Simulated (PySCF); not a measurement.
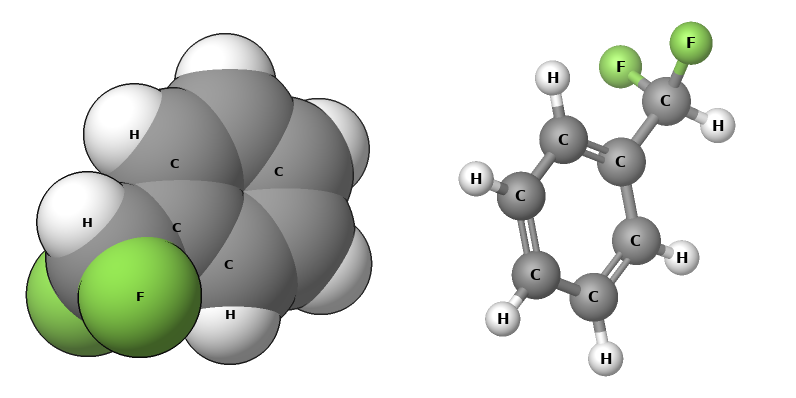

Both panels show the same species.

Computed geometry: PBE0-D3(BJ)/def2-TZVP optimisation. No frequency run is at hand to confirm it as a minimum.

Count the atoms of each element.

Answer. C₇H₆F₂, 15 atoms: 7 carbon, 6 hydrogen and 2 fluorine.

Give a SMILES string for it.

Answer. FC(F)c1ccccc1

How many bonds of each kind are drawn?

Answer. 7 C–C, 6 C–H, 2 C–F.

The parts below concern this one geometry. Atoms keep their numbers from picture to picture.

Symmetry

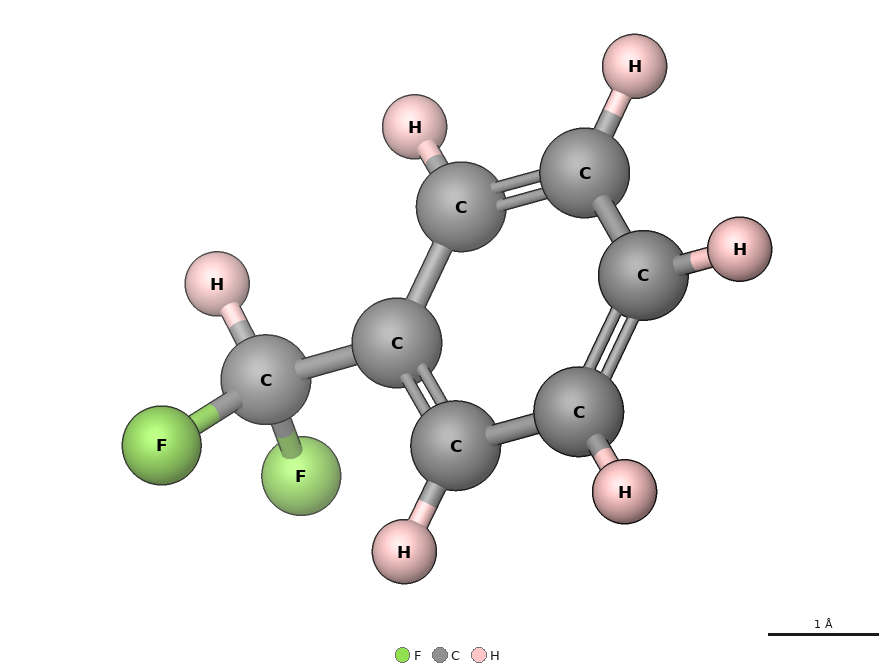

Depth is shown by fading: the farther an atom, the more it takes the colour of the background. No frequency run is at hand to confirm it as a minimum. Masses are those of the most abundant isotopes; constants are for the rigid equilibrium geometry.

What kind of rotor is it, and what are its rotational constants in MHz?

Answer. An asymmetric top (C1): A = 3658, B = 1090, C = 976 MHz. Ray's parameter κ is −0.91, close to the prolate limit.

Dipole moment

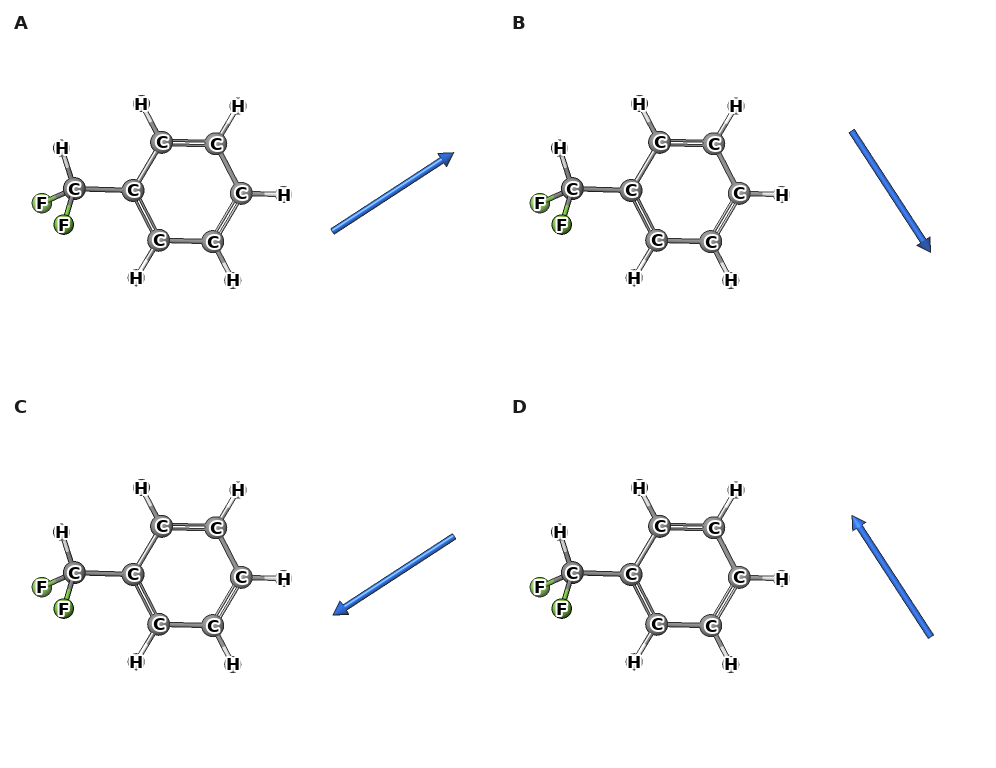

The same molecule four times, each with an arrow. No frequency run is at hand to confirm it as a minimum. Properties computed with WP04/pcSseg-2 in chloroform (IEF-PCM) (PySCF 2.14.0).

Which arrow points along the dipole moment, from the negative to the positive end?

Answer. A. The dipole moment is 3.11 D.

Ring current

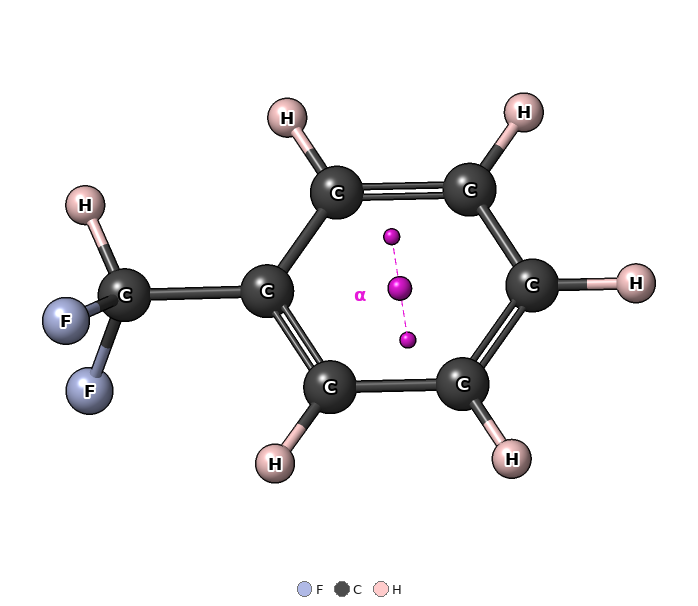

The small points mark where nucleus-independent chemical shifts (NICS) were computed: at the centre of each lettered ring and 1 Å above and below it. No frequency run is at hand to confirm it as a minimum. Method: GIAO B97-2/pcSseg-2 NMR shielding, non-relativistic, gas phase (PySCF 2.14.0).

Give NICS(0), NICS(1) and the out-of-plane component NICS(1)zz for each ring (means of the two sides).

| ring | members | NICS(0) | NICS(1) | NICS(1)zz |
| --- | --- | --- | --- | --- |
| α | C6 | −8.8 | −10.3 | −29.3 |

Values in ppm.

What do the values say about the ring currents?

Answer. Ring α: diatropic, as in an aromatic ring. NICS is one index among several.

NMR shielding

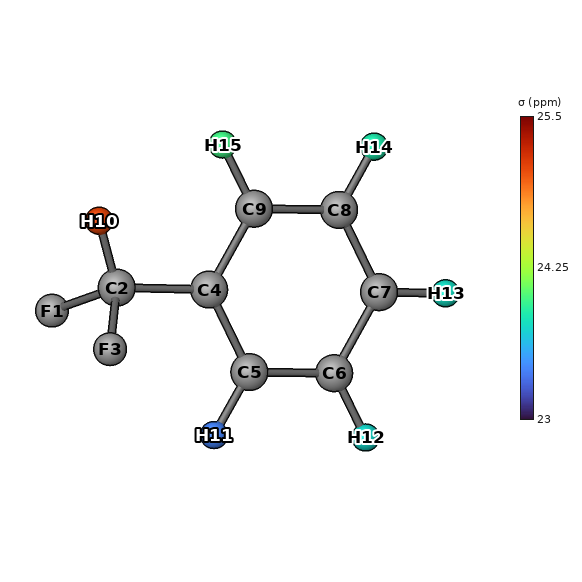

Atoms are coloured by their isotropic NMR shieldings (H only, the others grey). No frequency run is at hand to confirm it as a minimum. Level of theory: GIAO ωB97X-D/pcSseg-2 NMR shielding, non-relativistic, gas phase (PySCF 2.14.0).

Which H atom is the most shielded (lowest chemical shift)?

Answer. H10 (25.08 ppm).

Which H atom is the least shielded (highest chemical shift)?

Answer. H11 (23.41 ppm).

How wide is the range of H shifts?

Answer. 1.67 ppm.

List the isotropic NMR shieldings of the H atoms.

| atom | σ (ppm) |
| --- | --- |
| H10 | 25.08 |
| H11 | 23.41 |
| H12 | 23.76 |
| H13 | 23.79 |
| H14 | 23.88 |
| H15 | 24.00 |

Wall times with 15 atoms in the input: B97-2/pcSseg-2 NMR shielding, 2.9 min; WP04/pcSseg-2 NMR shielding, 3 min; wB97X-D/pcSseg-2 NMR shielding, 3.8 min; PBE0-D3(BJ)/def2-TZVP geometry optimisation, 11 min. They ran on 2 threads of Intel Xeon at 2.5 GHz. The times give a sense of scale, and aren't a controlled comparison. The hosts were shared with other jobs, which can slow a run.
